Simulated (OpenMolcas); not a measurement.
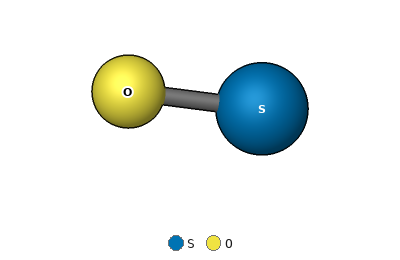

The molecule at the reference distance of 1.444 Å.

**Relativistic diatomic calculation: SO⁺ (part 1 of 2)**

System: SO⁺.
Method: SA-CASSCF(7,6)/XMS-CASPT2 + RASSI spin-orbit (X2C scalar, AMFI), ANO-RCC-VTZP (OpenMolcas).

**The input**
```
&GATEWAY
Coord
2
angstrom
S 0.0 0.0 0.0
O 0.0 0.0 1.4440
Basis=ANO-RCC-VTZP
Group=XY
RX2C
AMFI
ANGMom
0.0 0.0 0.0
RICD
&SEWARD
&GUESSORB
&RASSCF
FileOrb=$CurrDir/o22.orb
Symmetry=2
Spin=2
nActEl=7 0 0
Inactive=6 2
RAS2=2 4
CIRoot=6 6 1
Linear
Iterations=120 100
OrbListing=Nothing
PRWF=0.15
>>COPY $Project.RasOrb $CurrDir/o22.orb
>>COPY $Project.rasscf.h5 $CurrDir/r22.h5
&CASPT2
XMultistate=all
Imaginary=0.2
IPEA=0.25
MaxIter=40
>>COPY $Project.JobMix JOB001
&RASSCF
FileOrb=$CurrDir/o42.orb
Symmetry=2
Spin=4
nActEl=7 0 0
Inactive=6 2
RAS2=2 4
CIRoot=2 2 1
Linear
Iterations=120 100
OrbListing=Nothing
PRWF=0.15
>>COPY $Project.RasOrb $CurrDir/o42.orb
>>COPY $Project.rasscf.h5 $CurrDir/r42.h5
&CASPT2
XMultistate=all
Imaginary=0.2
IPEA=0.25
MaxIter=40
>>COPY $Project.JobMix JOB002
&RASSCF
FileOrb=$CurrDir/o41.orb
Symmetry=1
Spin=4
nActEl=7 0 0
Inactive=6 2
RAS2=2 4
CIRoot=1 1 1
Linear
Iterations=120 100
OrbListing=Nothing
PRWF=0.15
>>COPY $Project.RasOrb $CurrDir/o41.orb
>>COPY $Project.rasscf.h5 $CurrDir/r41.h5
&CASPT2
XMultistate=all
Imaginary=0.2
IPEA=0.25
MaxIter=40
>>COPY $Project.JobMix JOB003
&RASSCF
CIOnly
FileOrb=$CurrDir/ref.orb
Symmetry=1
Spin=2
nActEl=7 0 0
Inactive=6 2
RAS2=2 4
CIRoot=1 1 1
Linear
Iterations=120 100
OrbListing=Nothing
PRWF=0.15
>>COPY $Project.RasOrb $CurrDir/o21.orb
>>COPY $Project.rasscf.h5 $CurrDir/r21.h5
&CASPT2
XMultistate=all
Imaginary=0.2
IPEA=0.25
MaxIter=40
>>COPY $Project.JobMix JOB004
&RASSI
Nr of JobIphs=4 6 2 1 1
1 2 3 4 5 6
1 2
1
1
SpinOrbit
EJob
Omega
MEES
MESO
Properties=4
'AngMom' 3 'Mltpl  1' 1 'Mltpl  1' 2 'Mltpl  1' 3
Thrs=1.0d-4
>>COPY $Project.rassi.h5 $CurrDir/so.h5
```

The first orbital files come from an earlier step.

Hardware: 1 CPU thread, shared host.

Command:
```bash
pymolcas m.inp (one call a module block, same work directory)
```

**Output (extracts)**
```
++    Wave function specifications:
      Number of closed shell electrons          16
      Number of electrons in active shells       7
      Number of inactive orbitals                8
      Number of active orbitals                  6
      Number of secondary orbitals              50
      Spin quantum number                      0.5
      State symmetry                             2
++    Orbital specifications:
      Symmetry species                           1   2
                                                 a   b
      Frozen orbitals                            0   0
      Inactive orbitals                          6   2
      Active orbitals                            2   4
      RAS2 orbitals                              2   4
      Secondary orbitals                        26  24
      Number of basis functions                 34  30
      printout of CI-coefficients larger than  0.15 for root  1
      energy=    -473.258273
      conf/sym  11 2222     Coeff  Weight
            38  02 2u20  -0.17468 0.03051
            76  02 uu2d   0.17191 0.02955
            98  02 0u22  -0.93951 0.88268
      printout of CI-coefficients larger than  0.15 for root  2
      energy=    -473.258273
      conf/sym  11 2222     Coeff  Weight
            77  02 u202   0.17468 0.03051
            79  02 uud2   0.17191 0.02955
            80  02 u022  -0.93951 0.88268
      printout of CI-coefficients larger than  0.15 for root  3
      energy=    -473.083569
      conf/sym  11 2222     Coeff  Weight
            44  02 20u2  -0.18403 0.03387
            74  02 ud2u  -0.50501 0.25504
            76  02 uu2d  -0.62891 0.39553
            97  02 02u2   0.53017 0.28108
      printout of CI-coefficients larger than  0.15 for root  4
      energy=    -473.083569
      conf/sym  11 2222     Coeff  Weight
            41  02 202u   0.53017 0.28108
            78  02 udu2  -0.50501 0.25504
            79  02 uud2   0.62891 0.39553
            96  02 022u  -0.18403 0.03387
      printout of CI-coefficients larger than  0.15 for root  5
      energy=    -473.049685
      conf/sym  11 2222     Coeff  Weight
            44  02 20u2   0.49253 0.24258
            74  02 ud2u  -0.69654 0.48516
            97  02 02u2  -0.49253 0.24258
      printout of CI-coefficients larger than  0.15 for root  6
      energy=    -473.049685
      conf/sym  11 2222     Coeff  Weight
            41  02 202u   0.49253 0.24258
            78  02 udu2   0.69654 0.48516
            96  02 022u  -0.49253 0.24258
      Natural orbitals and occupation numbers for root  1
      sym 1:   0.029793   1.970863
      sym 2:   0.114990   1.032835   1.965094   1.886425
      Natural orbitals and occupation numbers for root  2
      sym 1:   0.029793   1.970863
      sym 2:   1.032835   0.114990   1.886425   1.965094
      Natural orbitals and occupation numbers for root  3
      sym 1:   0.025810   1.974734
      sym 2:   0.748385   1.261787   1.668065   1.321219
      Natural orbitals and occupation numbers for root  4
      sym 1:   0.025810   1.974734
      sym 2:   1.261787   0.748385   1.321219   1.668065
      Natural orbitals and occupation numbers for root  5
      sym 1:   0.022255   1.978265
      sym 2:   1.003807   1.003807   1.495933   1.495933
      Natural orbitals and occupation numbers for root  6
      sym 1:   0.022255   1.978265
      sym 2:   1.003807   1.003807   1.495933   1.495933
      RASSCF energy for state  6                   -473.04968514
::    RASSCF root number  1 Total energy:   -473.25827303
::    RASSCF root number  2 Total energy:   -473.25827303
::    RASSCF root number  3 Total energy:   -473.08356948
::    RASSCF root number  4 Total energy:   -473.08356948
::    RASSCF root number  5 Total energy:   -473.04968514
::    RASSCF root number  6 Total energy:   -473.04968514
      Von Neumann Entropy (Root   1) =  0.94503
++    Wave function specifications:
      Number of closed shell electrons           4
      Number of electrons in active shells       7
      Number of inactive orbitals                2
      Number of active orbitals                  6
      Number of secondary orbitals              50
      Spin quantum number                      0.5
      State symmetry                             2
      Number of CSFs                           108
      Number of CASSCF root(s) available         6
      CASPT2 state passed to geometry opt.       6
      A file JOBMIX will be created
      This is a MULTI-STATE CASSCF reference
      Number of CI roots used                    6
      These are:                                 1   2   3   4   5   6
      Off-diagonal elements of Heff are computed
  FINAL CASPT2 RESULT:
      Reference energy:        -473.2582730279
      E2 (Non-variational):      -0.2927051729
      Shift correction:          -0.0016115328
      E2 (Variational):          -0.2943167057
      Total energy:            -473.5525897336
      Reference weight:           0.91526
  FINAL CASPT2 RESULT:
      Reference energy:        -473.2582730278
      E2 (Non-variational):      -0.2927051736
      Shift correction:          -0.0016115328
      E2 (Variational):          -0.2943167065
      Total energy:            -473.5525897343
      Reference weight:           0.91526
  FINAL CASPT2 RESULT:
      Reference energy:        -473.0835694824
      E2 (Non-variational):      -0.2863182615
      Shift correction:          -0.0014854794
      E2 (Variational):          -0.2878037409
      Total energy:            -473.3713732233
      Reference weight:           0.91946
  FINAL CASPT2 RESULT:
      Reference energy:        -473.0835694823
      E2 (Non-variational):      -0.2863182616
      Shift correction:          -0.0014854794
      E2 (Variational):          -0.2878037410
      Total energy:            -473.3713732233
      Reference weight:           0.91946
  FINAL CASPT2 RESULT:
      Reference energy:        -473.0496851382
      E2 (Non-variational):      -0.2871584517
      Shift correction:          -0.0013291780
      E2 (Variational):          -0.2884876297
      Total energy:            -473.3381727679
      Reference weight:           0.92093
  FINAL CASPT2 RESULT:
      Reference energy:        -473.0496851382
      E2 (Non-variational):      -0.2871584517
      Shift correction:          -0.0013291780
      E2 (Variational):          -0.2884876297
      Total energy:            -473.3381727679
      Reference weight:           0.92093
       Total XMS-CASPT2 energies:
::    XMS-CASPT2 Root  1     Total energy:   -473.55226154
::    XMS-CASPT2 Root  2     Total energy:   -473.55226154
::    XMS-CASPT2 Root  3     Total energy:   -473.37170200
::    XMS-CASPT2 Root  4     Total energy:   -473.37170200
::    XMS-CASPT2 Root  5     Total energy:   -473.33817218
::    XMS-CASPT2 Root  6     Total energy:   -473.33817218
++    Wave function specifications:
      Number of closed shell electrons          16
      Number of electrons in active shells       7
      Number of inactive orbitals                8
      Number of active orbitals                  6
      Number of secondary orbitals              50
      Spin quantum number                      1.5
      State symmetry                             2
      printout of CI-coefficients larger than  0.15 for root  1
      energy=    -473.116784
      conf/sym  11 2222     Coeff  Weight
            25  02 uuu2   0.99099 0.98206
      printout of CI-coefficients larger than  0.15 for root  2
      energy=    -473.116784
      conf/sym  11 2222     Coeff  Weight
            24  02 uu2u  -0.99099 0.98206
      Natural orbitals and occupation numbers for root  1
      sym 1:   0.022876   1.977606
      sym 2:   1.007785   0.999069   1.000931   1.991733
      Natural orbitals and occupation numbers for root  2
      sym 1:   0.022876   1.977606
      sym 2:   0.999069   1.007785   1.991733   1.000931
      RASSCF energy for state  2                   -473.11678435
::    RASSCF root number  1 Total energy:   -473.11678435
::    RASSCF root number  2 Total energy:   -473.11678435
      Von Neumann Entropy (Root   1) =  1.59404
++    Wave function specifications:
      Number of closed shell electrons           4
      Number of electrons in active shells       7
      Number of inactive orbitals                2
      Number of active orbitals                  6
      Number of secondary orbitals              50
      Spin quantum number                      1.5
      State symmetry                             2
      Number of CSFs                            40
      Number of CASSCF root(s) available         2
      CASPT2 state passed to geometry opt.       2
      A file JOBMIX will be created
      This is a MULTI-STATE CASSCF reference
      Number of CI roots used                    2
      These are:                                 1   2
      Off-diagonal elements of Heff are computed
  FINAL CASPT2 RESULT:
      Reference energy:        -473.1167843486
      E2 (Non-variational):      -0.2826316883
      Shift correction:          -0.0013168482
      E2 (Variational):          -0.2839485365
      Total energy:            -473.4007328851
      Reference weight:           0.92159
  FINAL CASPT2 RESULT:
      Reference energy:        -473.1167843485
      E2 (Non-variational):      -0.2826316886
      Shift correction:          -0.0013168482
      E2 (Variational):          -0.2839485368
      Total energy:            -473.4007328853
      Reference weight:           0.92159
       Total XMS-CASPT2 energies:
::    XMS-CASPT2 Root  1     Total energy:   -473.40073289
::    XMS-CASPT2 Root  2     Total energy:   -473.40073289
++    Wave function specifications:
      Number of closed shell electrons          16
      Number of electrons in active shells       7
      Number of inactive orbitals                8
      Number of active orbitals                  6
      Number of secondary orbitals              50
      Spin quantum number                      1.5
      State symmetry                             1
      printout of CI-coefficients larger than  0.15 for root  1
      energy=    -473.047318
      conf/sym  11 2222     Coeff  Weight
            44  0u uu22   0.98866 0.97745
      Natural orbitals and occupation numbers for root  1
      sym 1:   0.013588   0.990825
      sym 2:   1.014644   1.014644   1.983149   1.983149
      RASSCF energy for state  1                   -473.04731767
::    RASSCF root number  1 Total energy:   -473.04731767
      Von Neumann Entropy (Root   1) =  1.56850
++    Wave function specifications:
      Number of closed shell electrons           4
      Number of electrons in active shells       7
      Number of inactive orbitals                2
      Number of active orbitals                  6
      Number of secondary orbitals              50
      Spin quantum number                      1.5
      State symmetry                             1
      Number of CSFs                            44
      Number of CASSCF root(s) available         1
      CASPT2 state passed to geometry opt.       1
      A file JOBMIX will be created
      This is a CASSCF or RASSCF reference function
  FINAL CASPT2 RESULT:
      Reference energy:        -473.0473176691
      E2 (Non-variational):      -0.3241202691
      Shift correction:          -0.0019998138
      E2 (Variational):          -0.3261200829
      Total energy:            -473.3734377520
      Reference weight:           0.90280
++    Wave function specifications:
      Number of closed shell electrons          16
      Number of electrons in active shells       7
      Number of inactive orbitals                8
      Number of active orbitals                  6
      Number of secondary orbitals              50
      Spin quantum number                      0.5
      State symmetry                             1
      printout of CI-coefficients larger than  0.15 for root  1
      energy=    -472.844492
      conf/sym  11 2222     Coeff  Weight
            94  0u du22  -0.85086 0.72396
           100  0u ud22   0.49124 0.24132
      Natural orbitals and occupation numbers for root  1
      sym 1:   0.012801   0.994222
      sym 2:   1.015227   1.015227   1.981261   1.981261
      RASSCF energy for state  1                   -472.84449170
::    RASSCF root number  1 Total energy:   -472.84449170
      Von Neumann Entropy (Root   1) =  1.56791
++    Wave function specifications:
      Number of closed shell electrons           4
      Number of electrons in active shells       7
      Number of inactive orbitals                2
      Number of active orbitals                  6
      Number of secondary orbitals              50
      Spin quantum number                      0.5
      State symmetry                             1
      Number of CSFs                           102
      Number of CASSCF root(s) available         1
      CASPT2 state passed to geometry opt.       1
      A file JOBMIX will be created
      This is a CASSCF or RASSCF reference function
  FINAL CASPT2 RESULT:
      Reference energy:        -472.8444903233
      E2 (Non-variational):      -0.4263335225
      Shift correction:          -0.0099012438
      E2 (Variational):          -0.4362347663
      Total energy:            -473.2807250897
      Reference weight:           0.80238
  SPIN-FREE ENERGIES:
  (Shifted by EMIN (a.u.) =       -473.5522615411)
 SF State       Relative EMIN(au)   Rel lowest level(eV)    D:o, cm**(-1)      Abs_M
     1             0.0000000000        0.0000000000              0.0000         1.0
     2             0.0000000007        0.0000000187              0.0002         1.0
     7             0.1515286558        4.1233047793          33256.6959         1.0
     8             0.1515286558        4.1233047793          33256.6959         1.0
     9             0.1788237891        4.8660431953          39247.2852         0.0
     3             0.1805595401        4.9132753874          39628.2385         1.0
     4             0.1805595401        4.9132753874          39628.2385         1.0
     6             0.2140893576        5.8256682009          46987.1828         3.0
     5             0.2140893576        5.8256682009          46987.1828         3.0
    10             0.2715364514        7.3888832600          59595.3626         0.0
```

(Continued in part 2.) Outcome of the run: converged.

Run time: the OpenMolcas run behind this (2 atoms in its input) needed 16 s of wall time on one thread (processor not recorded).
